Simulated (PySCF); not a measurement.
# Atomic calculation for Al³⁺

Al³⁺, configuration 1s2 2s2 2p6, multiplicity 1. Computed at this level: unrestricted TPSS, STO-3G, non-relativistic, point nucleus (PySCF).

**What the run reported**

```tsv
quantity	value
outcome	converged
total energy	−237.616746 hartree
kinetic energy	231.826416 hartree
SCF iterations	4
hardware	1 thread of Arm Neoverse N1, 45 GiB of memory available, shared host
```

**What is odd here**

One thing in this input was made odd on purpose: minimal basis. The program ran to the end. Its numbers are those of this setting; this run alone doesn't show how far the oddity moves them.

**The input**
```python
from pyscf import gto, scf, dft, mp, cc
import basis_set_exchange as bse
mol = gto.M(atom="Al 0 0 0", charge=3, spin=0, symmetry="D2h",
            basis=gto.basis.parse(bse.get_basis("STO-3G", elements=["Al"], fmt="nwchem", header=False)))
mf = dft.UKS(mol, xc="TPSS")
mf.irrep_nelec = {'Ag': (2, 2), 'B1u': (1, 1), 'B2u': (1, 1), 'B3u': (1, 1)}
mf.kernel()
```

The script is an equivalent of what the driver set up; the driver started from orbitals of its own, so the log can be shorter than this script's would be, and it computed the properties (radii, ⟨L²⟩, response) afterwards. It held the occupations shell by shell, which the script's counts by irreducible representation don't always enforce.

Launched within a batch (the task file carries these settings):
```bash
OMP_NUM_THREADS=1 python <driver script> TASK.json OUT
```

**Output (extracts)**
```
damping factor = 0
level_shift factor = 0
DIIS = <class 'pyscf.scf.diis.CDIIS'>
diis_start_cycle = 1
diis_space = 10
diis_damp = 0
SCF conv_tol = 1e-09
SCF conv_tol_grad = None
number electrons alpha = 5  beta = 5
XC functionals = TPSS
    J. Tao, J. P. Perdew, V. N. Staroverov, and G. E. Scuseria.,  Phys. Rev. Lett. 91, 146401 (2003)
    J. P. Perdew, J. Tao, V. N. Staroverov, and G. E. Scuseria.,  J. Chem. Phys. 120, 6898 (2004)
    J. Tao, J. P. Perdew, V. N. Staroverov, and G. E. Scuseria.,  Phys. Rev. Lett. 91, 146401 (2003)
    J. P. Perdew, J. Tao, V. N. Staroverov, and G. E. Scuseria.,  J. Chem. Phys. 120, 6898 (2004)
cycle= 1 E= -237.616672986175  delta_E= -0.00158  |g|= 0.0163  |ddm|= 0.042
cycle= 2 E= -237.616742739703  delta_E= -6.98e-05  |g|= 0.00359  |ddm|= 0.00898
cycle= 3 E= -237.61674629677  delta_E= -3.56e-06  |g|= 1.63e-06  |ddm|= 0.00162
cycle= 4 E= -237.616746296771  delta_E= -8.81e-13  |g|= 9.78e-09  |ddm|= 7.44e-07
converged SCF energy = -237.616746296771  <S^2> = 0  2S+1 = 1
```

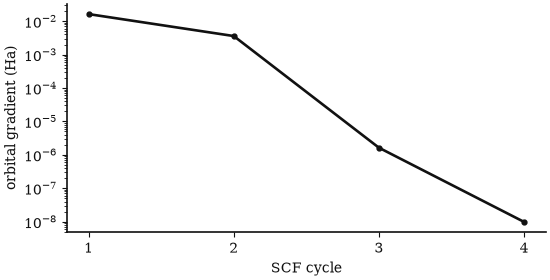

Figure 1. Convergence: orbital gradient against the SCF cycle. The residual falls at every step. It goes from 0.016 to 9.8×10⁻⁹ in 4 steps.

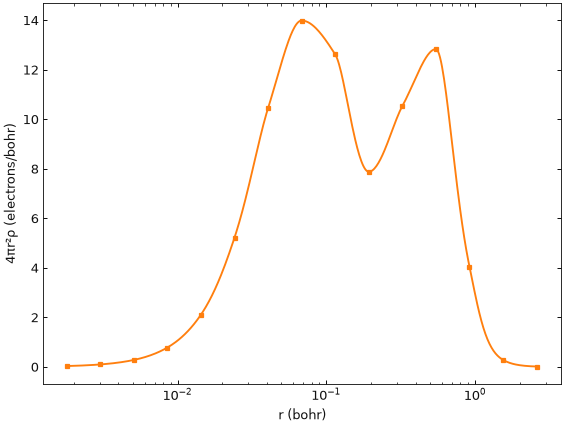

Figure 2. Spherically averaged radial density 4πr²ρ of the mean field; markers are the stored points, which are sparse, and the line is a monotone interpolation between them. The largest stored value is 14.0 electrons/bohr at r = 0.068 bohr. Root-mean-square radii of the shells: 1s 0.140, 2s 0.673, 2p 0.680 bohr.

Timing: the PySCF run behind this took 0.16 s of wall time on one thread of Arm Neoverse N1. The machine was shared with other jobs, which can slow a run. Work shared with other runs, such as the integrals, isn't counted.
